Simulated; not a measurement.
# LuPdO2 in the infinite layer structure: the Hubbard U worked by hand

Given the printed responses of LuPdO2 in the infinite layer structure, obtain U by hand and check it against the program.

Calculated with an electronic-structure code; PBE, U by linear response; plane waves, U on orthogonalised atomic orbitals unless named otherwise, collinear spin, no spin–orbit coupling.

## (1) The starting structure

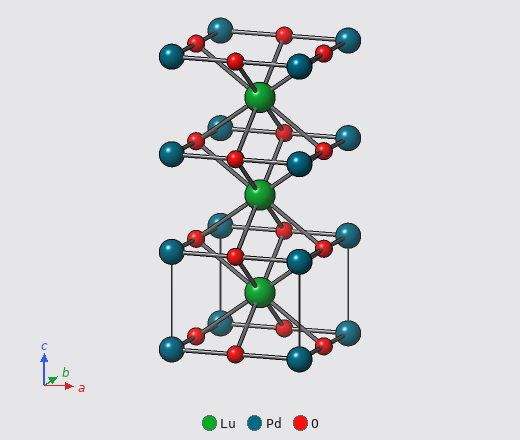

Start, viewed slightly off an axis; lutetium green, palladium blue, oxygen red. 1×1×3 cells are drawn. Some periodic images of atoms are drawn too.

This cell was built for the study (infinite layer prototype, lattice guessed from radii), not taken from an experiment; the compound need not form in this structure.

The parent cell was relaxed beforehand under LDA with U = 2 eV on Pd d, ortho-atomic projectors, from parallel moments.

## (2) The response run

The input, input.yaml:

```yaml
crystal:
  lattice:
    - [4.014962564, 0.0, 0.0]
    - [0.0, 4.014962564, 0.0]
    - [0.0, 0.0, 2.92859462]
  atoms:
    - { symbol: Lu, position: [0.5, 0.5, 0.5] }
    - { symbol: Pd, position: [0.0, 0.0, 0.0] }
    - { symbol: O, position: [0.5, 0.0, 0.0] }
    - { symbol: O, position: [0.0, 0.5, 0.0] }
magnetization:
  spin_polarized: true
kpoints:
  mp_grid: { grid: [6, 6, 6] }
hamiltonian:
  xc: pbe
  hubbard:
    sites: [{ species: Pd, l: d, u_eff: linear-response }]
    projectors: ortho-atomic
    lr: { qmesh: [2, 2, 2] }
scf:
  occupations: { method: fermi_dirac, width: 0.05 }
output:
  eigenvalues: true
```

Run with:

```
$ dft run input.yaml --threads 4 --pin off --max-ram 8192MiB --backend cpu --events-out ev --progress --plain --runs-dir out
```

Numbers of over 12 decimals in the logs are rounded to 6 here.

Log:

```text
Engine: dft, aarch64-unknown-linux-gnu
Pseudopotentials: kind: paw
Pseudopotential: Lu, paw, valence charge 25, recommended cutoff 420 eV (normal), Lu.paw
Pseudopotential: Pd, paw, valence charge 18, recommended cutoff 420 eV (normal), Pd.paw
Pseudopotential: O, paw, valence charge 6, recommended cutoff 420 eV (normal), O.paw
Functional definition: PBE
  parameter kappa = 0.804
[...]
k-point 1 ↑: bands = [... 24 lower, 14.3884, 14.4167, 14.4167, 16.7365, 18.6445, 20.2718, 22.1046, 22.8457, ... 1 higher]
  k-point 2 ↑: bands = [... 24 lower, 14.2967, 14.2967, 15.0553, 16.7918, 21.4735, 22.0459, 22.3779, 24.1945, ... 1 higher]
  k-point 39 ↓: bands = [... 24 lower, 16.0081, 16.4384, 17.4296, 18.1508, 20.6999, 20.6999, 21.8550, 22.2816, ... 1 higher]
Occupation matrices written to <dir>
[key lines of the parts left out:]
SCF converged after 16 iterations
Magnetization: 0.0000 μB (27.5000 up, 27.5000 down)
Free energy (F): -22839.437297 eV
Fermi energy:    18.728424 eV
```

The job ended after 53 s (4 threads of Arm Neoverse V2, shared host; peak memory 0.6 GiB).

The cell holds one Pd shell, so at each wavevector the bare response χ₀ and the screened one χ are single numbers (electrons per eV of shift):

| q (fractions) | weight | χ₀ | χ |
| --- | --- | --- | --- |
| 0 0 0 | 0.125 | -0.1874 | -0.09707 |
| 0 0 -0.5 | 0.125 | -0.237 | -0.1055 |
| 0 -0.5 0 | 0.25 | -0.4517 | -0.114 |
| 0 -0.5 -0.5 | 0.25 | -0.4488 | -0.1245 |
| -0.5 -0.5 0 | 0.125 | -0.4711 | -0.1318 |
| -0.5 -0.5 -0.5 | 0.125 | -0.4284 | -0.1335 |

## (3) U from the wavevectors

In the supercell that the mesh stands for, the matrices χ₀ and χ are diagonal in q. The on-site element of χ₀⁻¹ − χ⁻¹ is then the weighted mean of 1/χ₀(q) − 1/χ(q):

| q | 1/χ₀ | 1/χ | difference (eV) | × weight |
| --- | --- | --- | --- | --- |
| 0 0 0 | -5.336 | -10.302 | 4.966 | 0.621 |
| 0 0 -0.5 | -4.219 | -9.479 | 5.259 | 0.657 |
| 0 -0.5 0 | -2.214 | -8.772 | 6.558 | 1.640 |
| 0 -0.5 -0.5 | -2.228 | -8.032 | 5.804 | 1.451 |
| -0.5 -0.5 0 | -2.123 | -7.587 | 5.465 | 0.683 |
| -0.5 -0.5 -0.5 | -2.334 | -7.491 | 5.156 | 0.645 |

The sum is U = 5.70 eV.

## (4) Summary of results

| Property | Result |
| --- | --- |
| U by hand | 5.70 eV |
| the program's plain matrix element | 5.70 eV |
| the U that it reports | 5.85 eV |

**Reading.** The hand sum gives 5.70 eV against the program's plain element of 5.70 eV; it reports 5.85 eV, after a correction for the finite mesh. The point q = 0 alone, where all images are shifted together, would give 4.97 eV. Inverting the averaged responses instead, 1/⟨χ₀⟩ − 1/⟨χ⟩ = 5.91 eV, leaves out how a shift on one site moves its neighbours. U belongs to the state on which the response was measured and to the projectors (ortho-atomic); the state printed in the log is the closing SCF at the computed U. The cell was built from a prototype and relaxed; a distortion that needs a larger cell, or another structure that the compound may prefer, is not captured.

[Logs and program files are shortened in this print: banners, set-up blocks, solver, clock and traceback lines can be left out without a mark of their own.]

[Logs are printed without paths, hosts, clocks, repeated set-up lines and the standing remarks that a program may print on its own settings, such as how far it seeks lower states.]

[Hosts, paths, dates, database ids (printed as entryN), source tags and the programs' standing remarks are cut or masked in the printed files.]

[Where a cell is said to come from a database of computed structures, the database is the Materials Project.]
